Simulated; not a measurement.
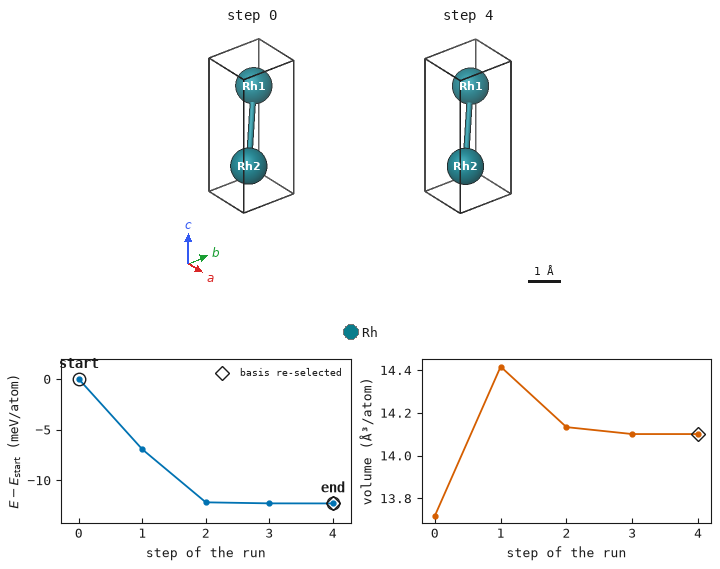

First and last geometry of a relaxation of a crystal of Rh (built on the hcp type) (coarse preliminary run), with the history of the run. Style: ball-and-stick. Shown: the cell of the calculation, slightly off an axis.

Level of theory: DFT PBE, scalar-relativistic, plane waves, PAW. Set-up: plane-wave cutoff 600 eV; k-point mesh 8 × 8 × 4; occupations gaussian; smearing width 0.05 eV; no spin polarisation; cell and atoms relaxed; force threshold 0.03 eV/Å; at most 60 steps.

**Did the run converge, and what did it change?**

It converged. The atoms keep their places relative to the cell (all moves are under 0.005 Å). The volume changes by +2.8 %, with a = b 2.687 → 2.730 Å (+1.6 %), c 4.388 → 4.368 Å (−0.5 %). Among the contacts that change: Rh1–Rh1 2.687 → 2.730 Å, Rh1–Rh2 2.687 → 2.694 Å. The space group stays P6_3/mmc (No. 194). The energy falls by 12.3 meV per atom in 3 accepted moves (4 points after the start). All forces vanish by symmetry, so only the cell relaxes. The pressure goes from 7.51 to 0.01 GPa. The SCF was repeated once at an unchanged geometry on a basis and grid sized afresh for the cell, which shifted the energy by less than 0.05 meV per atom at most.

```
step  E − E(0), meV/atom  pressure, GPa  volume, Å³/atom                      note
   0                0.00           7.51           13.718                          
   1               -6.93          -5.30           14.416                          
   2              -12.17          -0.58           14.133                          
   3              -12.27           0.01           14.101                          
   4              -12.27           0.01           14.101  same geometry, new basis
```

The PBE cell relaxation behind this (2 atoms in its input) took 4.6 s on 2 threads (processor not recorded). The program was a development build.
